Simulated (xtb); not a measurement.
# Energy and gradient calculation of C3H8Sn

C3H8Sn, computed with GFN-FF (xtb 6.7.1 later snapshot).

The geometry comes from this level: GFN2-xTB.

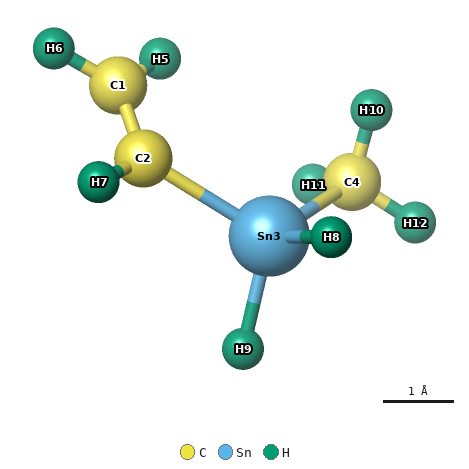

Fig. 1: The structure (ball-and-stick view, seen at a tilt; atoms are numbered from 1 in the order of the input). Sticks mark near contacts. Bond lengths as drawn: C–C 1.32 Å, C–H 1.08 Å, C–Sn 2.14 to 2.16 Å and H–Sn 1.68 Å.

Summary:

```tsv
quantity	value
outcome	converged
total energy	−1.544597 hartree
dispersion energy	−0.005303 hartree
largest force	0.731 eV/Å
dipole moment	0.33 D
hardware	1 thread of Arm Neoverse V1, 24 GiB of memory available, shared host
peak memory	0.076 GiB
```

Input (mol.xyz):
```
12
C3H8Sn
C     -0.88236     1.88681    -0.44693
C     -0.61645     1.32470     0.71648
Sn     0.28723    -0.60222     0.95968
C      0.71902    -1.55179    -0.93434
H     -0.65826     1.40759    -1.38607
H     -1.34017     2.86247    -0.51700
H     -0.86253     1.85178     1.62644
H      1.68409    -0.45360     1.88128
H     -0.71297    -1.57548     1.89563
H      1.40046    -0.94027    -1.51456
H     -0.19399    -1.68879    -1.50263
H      1.17592    -2.52121    -0.77798
```

Launched with:
```bash
xtb mol.xyz --grad --chrg 0 --gfnff > run.log 2> xtb.err
```

Output:
```
* xtb version 6.7.1
   ID    Z sym.   atoms
    1    6 C      1, 2, 4
    2   50 Sn     3
    3    1 H      5-12

           -------------------------------------------------
          |                Calculation Setup                |
           -------------------------------------------------

          program call               : xtb mol.xyz --grad --chrg 0 --gfnff
          coordinate file            : mol.xyz
          omp threads                :                     1

          ==================== Thresholds ====================
          CN  :   150.00000
          rep :   500.00000
          disp:  2500.00000
          HB1 :   250.00000
          HB2 :   450.00000

          Pauling EN used:
          Z : 1  EN :  2.20
          Z : 6  EN :  2.55
          Z :50  EN :  1.96
          electric field strengths (au): 0.000

           -------------------------------------------------
          |           Force Field Initialization            |
           -------------------------------------------------

          distances ...
          ----------------------------------------
          generating topology and atomic info file ...
          pair mat ...
          computing topology distances matrix with Floyd-Warshall algo ...
          making topology EEQ charges ...
          #fragments for EEQ constrain: 1
          ----------------------------------------
          generating topology and atomic info file ...
          pair mat ...
          computing topology distances matrix with Floyd-Warshall algo ...
          making topology EEQ charges ...
          #fragments for EEQ constrain: 1
          rings ...
          # BATM   62
          # H in HB   5

  atom   neighbors  erfCN metchar sp-hybrid imet pi  qest     coordinates
    1  C       3    2.83   0.00         2    0    1  -0.063   -1.667419    3.565554   -0.844575
    2  C       3    2.77   0.00         2    0    1  -0.073   -1.164922    2.503320    1.353951
    3  Sn      4    3.49   0.04         3    0    0   0.175    0.542786   -1.138031    1.813532
    4  C       4    3.48   0.00         3    0    0  -0.086    1.358751   -2.932458   -1.765647
    5  H       1    0.97   0.00         0    0    0   0.022   -1.243931    2.659960   -2.619293
    6  H       1    0.97   0.00         0    0    0   0.022   -2.532554    5.409284   -0.976988
    7  H       1    0.97   0.00         0    0    0   0.021   -1.629945    3.499357    3.073526
    8  H       1    0.96   0.01         0    0    0  -0.033    3.182469   -0.857180    3.555104
    9  H       1    0.96   0.01         0    0    0  -0.033   -1.347318   -2.977226    3.582222
   10  H       1    0.97   0.00         0    0    0   0.016    2.646486   -1.776853   -2.862104
   11  H       1    0.97   0.00         0    0    0   0.016   -0.366588   -3.191351   -2.839559
   12  H       1    0.97   0.00         0    0    0   0.016    2.222167   -4.764396   -1.470169

          #atoms :   12
          #bonds :   11
          #angl  :   18
          #tors  :   21
          #nmol  :   1
          #optfrag :   1
           -------------------------------------------------
          |                   G F N - F F                   |
          |          A general generic force-field          |
          |                  Version 1.0.3                  |
           -------------------------------------------------
          Number of HB bonds (bound hydrogen)     5
          Number of HB bonds (unbound hydrogen)   0
          Number of XB bonds                      0

 E+G (total)                   0 d,  0 h,  0 min,  0.000 sec
 distance/D3 list               ...        0 min,  0.000 sec (  1.103%)
 non bonded repulsion           ...        0 min,  0.000 sec (  7.294%)
 dCN                            ...        0 min,  0.000 sec (  4.564%)
 EEQ energy and q               ...        0 min,  0.000 sec ( 17.812%)
 D3                             ...        0 min,  0.000 sec ( 10.747%)
 EEQ gradient                   ...        0 min,  0.000 sec (  2.966%)
 bonds                          ...        0 min,  0.000 sec (  8.221%)
 bend and torsion               ...        0 min,  0.000 sec ( 16.005%)
 bonded ATM                     ...        0 min,  0.000 sec (  4.613%)
 HB/XB (incl list setup)        ...        0 min,  0.000 sec ( 17.439%)

         :::::::::::::::::::::::::::::::::::::::::::::::::::::
         ::                     SUMMARY                     ::
         :::::::::::::::::::::::::::::::::::::::::::::::::::::
         :: total energy              -1.544596719471 Eh    ::
         :: gradient norm              0.019517480460 Eh/a0 ::
         ::.................................................::
         :: bond energy               -1.608113211206 Eh    ::
         :: angle energy               0.001379857911 Eh    ::
         :: torsion energy             0.000326937906 Eh    ::
         :: repulsion energy           0.079126966184 Eh    ::
         :: electrostat energy        -0.011855147422 Eh    ::
         :: dispersion energy         -0.005303035381 Eh    ::
         :: HB energy                  0.000000000000 Eh    ::
         :: XB energy                  0.000000000000 Eh    ::
         :: bonded atm energy         -0.000159087462 Eh    ::
         :: external energy            0.000000000000 Eh    ::
         :: add. restraining           0.000000000000 Eh    ::
         :: total charge              -0.000000000000 e     ::
         :::::::::::::::::::::::::::::::::::::::::::::::::::::

           -------------------------------------------------
          |                Property Printout                |
           -------------------------------------------------

molecular dipole:
                 x           y           z       tot (Debye)
 q only:        0.050      -0.106       0.057       0.330

           -------------------------------------------------
          | TOTAL ENERGY               -1.544596719471 Eh   |
          | GRADIENT NORM               0.019517480460 Eh/α |
           -------------------------------------------------
########################################################################
[WARNING] Runtime exception occurred
-1- gfnff_setup: Could not read topology file.
########################################################################

------------------------------------------------------------------------
------------------------------------------------------------------------
 total:
 *  cpu-time:     0 d,  0 h,  0 min,  0.004 sec
 * ratio c/w:     1.000 speedup
 SCF:
 *  cpu-time:     0 d,  0 h,  0 min,  0.000 sec
 * ratio c/w:     1.001 speedup
```

Standard error:
```
normal termination of xtb
```
